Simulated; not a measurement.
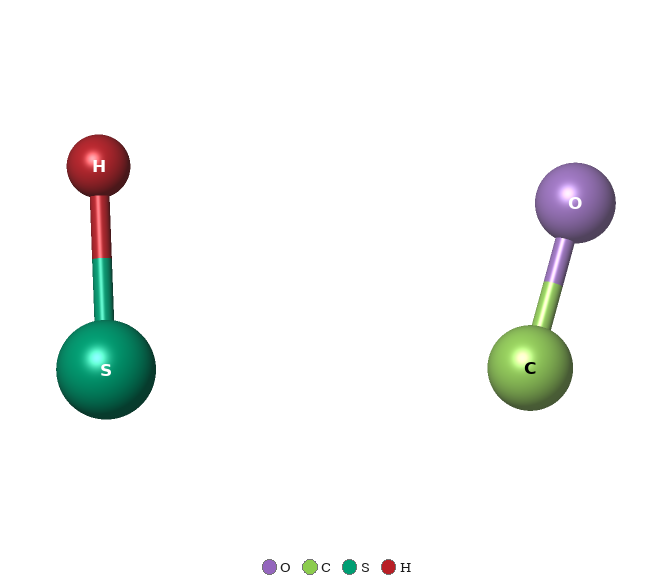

The species has charge −1 and is a spin singlet. The computed structure is the end point of a PBE0-D4/def2-TZVPD optimisation. No frequency run is at hand to confirm it as a minimum. Properties computed with RHF-CCSD(T), frozen core/def2-TZVPPD.

What does the calculation give?

The species is CHOS⁻.
- T1 diagnostic: 0.016

Run time: the CCSD(T)/def2-TZVPPD run behind this (4 atoms in its input) took 4.8 s of wall time on 2 threads of Intel Xeon Platinum 8488C. The host was shared, so the time is rough. The program was a development build.
